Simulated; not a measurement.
## Geometry relaxation of C2H6Si

System: C2H6Si.
Method: r2SCAN/def2-SVP, RKS.

The geometry comes from this level: PBE0-D4/def2-TZVP. Figures and captions count atoms from 1; the log counts them from 0 in places.

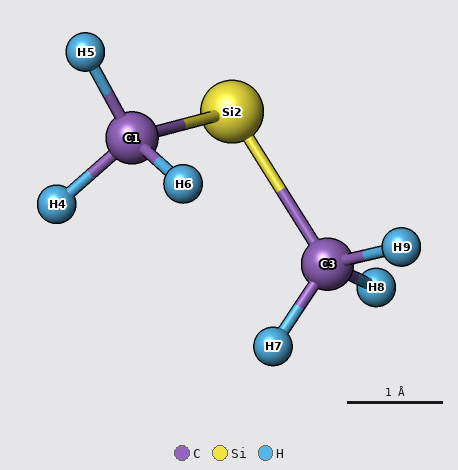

Figure 1. The structure as given in the input (ball-and-stick view, seen at a tilt; atoms are numbered from 1 in the order of the input). Bond lengths as drawn: C–H 1.09 to 1.10 Å and C–Si 1.90 Å.

Input file:
```yaml
crystal:
  periodic: [false, false, false]
  atoms:
    - {symbol: C, position_ang: [-0.527400, 1.047300, -0.805300]}
    - {symbol: Si, position_ang: [0.896800, -0.199700, -0.912800]}
    - {symbol: C, position_ang: [0.601900, -1.069400, 0.746000]}
    - {symbol: H, position_ang: [-1.430700, 0.480400, -1.082200]}
    - {symbol: H, position_ang: [-0.439700, 1.875000, -1.511000]}
    - {symbol: H, position_ang: [-0.703500, 1.436700, 0.202600]}
    - {symbol: H, position_ang: [-0.455600, -1.193000, 1.001000]}
    - {symbol: H, position_ang: [1.117900, -2.026600, 0.837300]}
    - {symbol: H, position_ang: [1.028800, -0.397000, 1.507100]}
basis:
  gaussian:
    orbitals: def2-SVP
total_charge: 0
hamiltonian:
  xc: {name: r2SCAN}
relax: {}
```

Hardware: 1 thread of Arm Neoverse V1, 24 GiB of memory available, shared host.

Launch command:
```bash
dft run input.yaml --threads 1 --pin off --max-ram 3480MiB --events-out events.jsonl --progress --plain --runs-dir runs
```

Output:
```
The last accepted step is kept in runs//last_step.txt (removed where the run ends without a failure and the disk answers)
Functional definition: r2SCAN
  name "r2SCAN"
  parameter k0 = 0.174
  parameter k1 = 0.065
  parameter a1 = 4.9479
  exchange = r2scan_x(k0 = k0, k1 = k1, a1 = a1)
  correlation = r2scan_c
860 factors; their error is unknown
mean field evaluation 1: about -10031.1396 eV, gradient 6.5e1 eV
mean field evaluation 2: about -10019.3565 eV, gradient 8.7e1 eV
mean field evaluation 4: about -10041.8116 eV, gradient 2.2e0 eV
mean field evaluation 8: about -10041.7813 eV, gradient 2.7e-2 eV
mean field -10041.78125507 eV, -369.0286545601 hartree, gradient 2.1e-5 eV, S^2 0.000000; 0 other end points of the search recorded, 0 dependent functions left out
the calculation of the forces begins
reference -10041.78126427 eV, -369.0286548983 hartree; 16, 16 occupied and 60, 60 virtual orbitals, 860 factors
relax step   1: F+E_penalty+E_count = -10041.78125507 eV  Δ(F+E_penalty+E_count) = +0.000e0 eV  max|allowed force component| = 3.064e-1 eV/Å  Δτ_max = 0.0000 Å  (26 SCF iters, accepted)
these checks for a lower state are left out or cut short: starts, cluster_reference, orbital_swaps, neighbouring_geometries, increment
860 factors; their error is unknown
mean field evaluation 16: about -10041.8372 eV, gradient 8.1e-1 eV
mean field -10041.79174814 eV, -369.0290401731 hartree, gradient 1.5e-5 eV, S^2 0.000000; 0 other end points of the search recorded, 0 dependent functions left out
the calculation of the forces begins
reference -10041.79175737 eV, -369.0290405126 hartree; 16, 16 occupied and 60, 60 virtual orbitals, 860 factors
relax step   2: F+E_penalty+E_count = -10041.79174814 eV  Δ(F+E_penalty+E_count) = -1.049e-2 eV  max|allowed force component| = 8.024e-2 eV/Å  Δτ_max = 0.0132 Å  (28 SCF iters, accepted)
these checks for a lower state are left out or cut short: starts, cluster_reference, orbital_swaps, neighbouring_geometries, increment
860 factors; their error is unknown
mean field -10041.79221172 eV, -369.0290572095 hartree, gradient 1.5e-5 eV, S^2 0.000000; 0 other end points of the search recorded, 0 dependent functions left out
the calculation of the forces begins
reference -10041.79222097 eV, -369.0290575496 hartree; 16, 16 occupied and 60, 60 virtual orbitals, 860 factors
relax step   3: F+E_penalty+E_count = -10041.79221172 eV  Δ(F+E_penalty+E_count) = -4.636e-4 eV  max|allowed force component| = 7.284e-2 eV/Å  Δτ_max = 0.0265 Å  (27 SCF iters, accepted)
these checks for a lower state are left out or cut short: starts, cluster_reference, orbital_swaps, neighbouring_geometries, increment
860 factors; their error is unknown
mean field evaluation 32: about -10041.7930 eV, gradient 1.8e-1 eV
mean field -10041.79303051 eV, -369.0290872994 hartree, gradient 1.5e-5 eV, S^2 0.000000; 0 other end points of the search recorded, 0 dependent functions left out
the calculation of the forces begins
reference -10041.79303977 eV, -369.0290876397 hartree; 16, 16 occupied and 60, 60 virtual orbitals, 860 factors
relax step   4: F+E_penalty+E_count = -10041.79303051 eV  Δ(F+E_penalty+E_count) = -8.188e-4 eV  max|allowed force component| = 1.366e-2 eV/Å  Δτ_max = 0.0117 Å  (28 SCF iters, accepted)
these checks for a lower state are left out or cut short: starts, cluster_reference, orbital_swaps, neighbouring_geometries, increment
860 factors; their error is unknown
mean field -10041.79312115 eV, -369.0290906306 hartree, gradient 1.2e-5 eV, S^2 0.000000; 0 other end points of the search recorded, 0 dependent functions left out
the calculation of the forces begins
reference -10041.79313041 eV, -369.0290909708 hartree; 16, 16 occupied and 60, 60 virtual orbitals, 860 factors
relax step   5: F+E_penalty+E_count = -10041.79312115 eV  Δ(F+E_penalty+E_count) = -9.065e-5 eV  max|allowed force component| = 4.566e-3 eV/Å  Δτ_max = 0.0038 Å  (21 SCF iters, accepted)
```

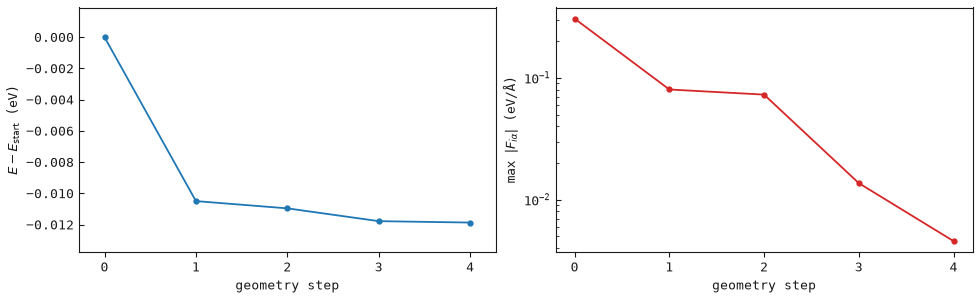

Figure 2. Progress of the relaxation, step by step (the first geometry is step 0 here and step 1 in the log).

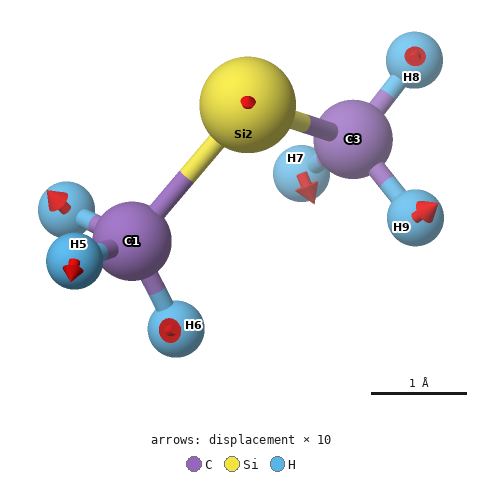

Figure 3. The starting structure with the displacements as red arrows, magnified 10 times (ball-and-stick view, seen at a tilt). The two geometries are laid on each other by the best rigid fit. After 4 geometry steps the energy has fallen by 0.012 eV. The largest force component goes from 0.31 to 0.0046 eV/Å. The largest moves after the best rigid fit, 0.036 Å, are those of H6 and H7. By element the largest moves are H 0.036 Å, Si 0.013 Å, C 0.006 Å. Among the contacts that change: C1–Si2 1.896 → 1.907 Å, C1–H5 1.091 → 1.101 Å, C1–H4 1.102 → 1.111 Å. (Atoms are counted from 1 in the order of the input.)

```
860 factors; their error is unknown
mean field -10041.79312115 eV, -369.0290906306 hartree, gradient 1.3e-5 eV, S^2 0.000000; 1 other end points of the search recorded, 0 dependent functions left out
the calculation of the forces begins
reference -10041.79313041 eV, -369.0290909708 hartree; 16, 16 occupied and 60, 60 virtual orbitals, 860 factors
Total energy: -10041.79313041 eV, -369.0290909708 hartree
Atom 0 at    -0.527651     1.050714    -0.809650 Å, force    -0.001577     0.001334     0.003841 eV/Å
Atom 1 at     0.906511    -0.200886    -0.921540 Å, force     0.000860     0.000080    -0.000429 eV/Å
Atom 2 at     0.605251    -1.073554     0.746867 Å, force    -0.004566    -0.000390     0.001598 eV/Å
Atom 3 at    -1.429227     0.478392    -1.115502 Å, force     0.001658     0.000377    -0.001672 eV/Å
Atom 4 at    -0.442285     1.899275    -1.506000 Å, force     0.000127    -0.001336    -0.000518 eV/Å
Atom 5 at    -0.736087     1.425078     0.208329 Å, force    -0.000484    -0.000079    -0.001375 eV/Å
Atom 6 at    -0.457605    -1.173013     1.030367 Å, force     0.001465    -0.000049     0.000607 eV/Å
Atom 7 at     1.107087    -2.048713     0.844058 Å, force     0.000791     0.001129    -0.000395 eV/Å
Atom 8 at     1.062506    -0.403593     1.505772 Å, force     0.001726    -0.001066    -0.001656 eV/Å
Dipole moment:    -0.218605     0.047737     0.224109 e Å
```

Trajectory as extended XYZ (Å, eV, eV/Å), 5 frames, from step=1 to step=5:
```
9
Properties=species:S:1:pos:R:3:forces:R:3 step=1 energy=-10041.78125
C    -0.5274    1.0473   -0.8053    0.1742  -0.1115  -0.0010
Si    0.8968   -0.1997   -0.9128    0.1850  -0.0403  -0.1898
C     0.6019   -1.0694    0.7460    0.0149   0.0662  -0.1966
H    -1.4307    0.4804   -1.0822   -0.2305  -0.1250  -0.0640
H    -0.4397    1.8750   -1.5110   -0.0043   0.2538  -0.2100
H    -0.7035    1.4367    0.2026   -0.0859   0.1211   0.2922
H    -0.4556   -1.1930    1.0010   -0.3064  -0.0360   0.1098
H     1.1179   -2.0266    0.8373    0.1529  -0.2846   0.0584
H     1.0288   -0.3970    1.5071    0.1001   0.1561   0.2011
9
Properties=species:S:1:pos:R:3:forces:R:3 step=2 energy=-10041.79175
C    -0.5265    1.0501   -0.8082    0.0464  -0.0129   0.0125
Si    0.9027   -0.2008   -0.9186    0.0786  -0.0168  -0.0802
C     0.6041   -1.0728    0.7457   -0.0128   0.0039  -0.0490
H    -1.4329    0.4802   -1.0925   -0.0718  -0.0392  -0.0226
H    -0.4431    1.8873   -1.5140   -0.0046   0.0700  -0.0545
H    -0.7143    1.4369    0.2063   -0.0292   0.0353   0.0756
H    -0.4588   -1.1898    1.0115   -0.0797  -0.0115   0.0363
H     1.1182   -2.0385    0.8430    0.0391  -0.0770   0.0195
H     1.0392   -0.3988    1.5095    0.0341   0.0481   0.0624
9
Properties=species:S:1:pos:R:3:forces:R:3 step=3 energy=-10041.79221
C    -0.5231    1.0456   -0.8047   -0.0020   0.0220  -0.0584
Si    0.9141   -0.2024   -0.9292   -0.0706   0.0156   0.0728
C     0.6012   -1.0686    0.7413    0.0522  -0.0331   0.0065
H    -1.4251    0.4726   -1.1079    0.0038  -0.0111  -0.0058
H    -0.4445    1.8948   -1.5001   -0.0045   0.0244  -0.0113
H    -0.7311    1.4186    0.2135    0.0179  -0.0064   0.0116
H    -0.4616   -1.1667    1.0242   -0.0108   0.0047  -0.0188
H     1.1023   -2.0428    0.8452    0.0061  -0.0250   0.0095
H     1.0562   -0.3974    1.5004    0.0081   0.0088  -0.0062
9
Properties=species:S:1:pos:R:3:forces:R:3 step=4 energy=-10041.79303
C    -0.5273    1.0524   -0.8106   -0.0087  -0.0099   0.0116
Si    0.9067   -0.2009   -0.9217   -0.0010   0.0005   0.0015
C     0.6058   -1.0755    0.7468   -0.0096   0.0137   0.0063
H    -1.4296    0.4794   -1.1138    0.0069   0.0018   0.0011
H    -0.4450    1.9007   -1.5081    0.0108  -0.0118   0.0043
H    -0.7344    1.4280    0.2074    0.0004  -0.0011  -0.0046
H    -0.4573   -1.1764    1.0294    0.0049   0.0001  -0.0005
H     1.1090   -2.0499    0.8471   -0.0022   0.0098  -0.0131
H     1.0606   -0.4041    1.5064   -0.0015  -0.0030  -0.0066
9
Properties=species:S:1:pos:R:3:forces:R:3 step=5 energy=-10041.79312
C    -0.5277    1.0507   -0.8096   -0.0016   0.0013   0.0038
Si    0.9065   -0.2009   -0.9215    0.0009   0.0001  -0.0004
C     0.6053   -1.0736    0.7469   -0.0046  -0.0004   0.0016
H    -1.4292    0.4784   -1.1155    0.0017   0.0004  -0.0017
H    -0.4423    1.8993   -1.5060    0.0001  -0.0013  -0.0005
H    -0.7361    1.4251    0.2083   -0.0005  -0.0001  -0.0014
H    -0.4576   -1.1730    1.0304    0.0015   0.0000   0.0006
H     1.1071   -2.0487    0.8441    0.0008   0.0011  -0.0004
H     1.0625   -0.4036    1.5058    0.0017  -0.0011  -0.0017
```

Results in brief:

```json
{"quantity": "outcome", "value": "converged"}
{"quantity": "total energy", "value": "−369.029091 hartree"}
{"quantity": "basis functions", "value": "76"}
{"quantity": "largest force", "value": "0.005 eV/Å"}
{"quantity": "SCF solution under orbital rotations", "value": "stable"}
{"quantity": "dipole moment", "value": "1.52 D"}
{"quantity": "wall time", "value": "19 s"}
{"quantity": "peak memory", "value": "0.15 GiB"}
```
